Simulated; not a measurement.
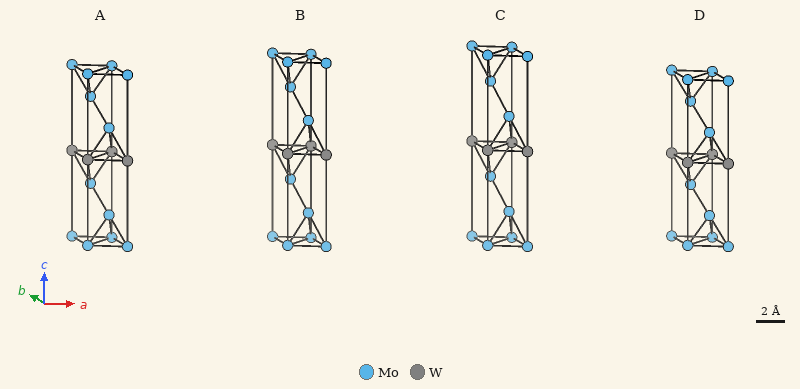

4 geometries from one relaxation of a crystal of Mo5W (a generated structure, set up in P-3m1) (coarse preliminary run), in shuffled order. Style: ball-and-stick. Shown: the cell of the calculation, slightly off an axis.

The calculation used an electronic-structure code, DFT PBE, scalar-relativistic, plane waves, PAW. Settings: plane-wave cutoff 420 eV; k-point mesh 6 × 6 × 2; occupations gaussian; smearing width 0.1 eV; no spin polarisation; cell and atoms relaxed; force threshold 0.04 eV/Å; at most 70 steps.

Put them in the order of the run, from the start to the converged end.

Answer. C, B, A, D. They are steps 0, 4, 8, 13, at +200 meV per atom, +71.1 meV per atom, +25.8 meV per atom relative to the last. The largest moves relative to the cell, 0.016 Å, are those of Mo atoms. W stays in place. Cell: a = b 2.935 → 2.991 Å (+1.9 %), c 14.379 → 12.531 Å (−12.9 %). Volume −9.5 %. Near-neighbour distances that change, for instance: Mo–Mo 2.935 → 2.701 Å, Mo–W 2.935 → 2.722 Å, W–W 2.935 → 2.991 Å, Mo–Mo 2.935 → 2.991 Å. The space group stays P-3m1 (No. 164). Over 12 accepted moves (13 points after the start) the energy falls by 200 meV per atom. Largest force component: 0.099 eV/Å at the start, 0.0031 eV/Å at the end. The pressure goes from −20.93 to 0.00 GPa. The SCF was repeated once at an unchanged geometry on a basis and grid sized afresh for the cell, which shifted the energy by 0.3 meV per atom at most.

The PBE cell relaxation behind this (6 atoms in its input) took 2.4 min of wall time on one thread of Intel Xeon at 2.5 GHz (Skylake/Cascade Lake), with a peak memory of 0.43 GiB. Launch command: `dft run input.yaml --threads 1 --pin off --max-ram 2560MiB --backend cpu --events-out ev --progress --plain --runs-dir out`. The host was shared, so the time is rough. The program was a development build.
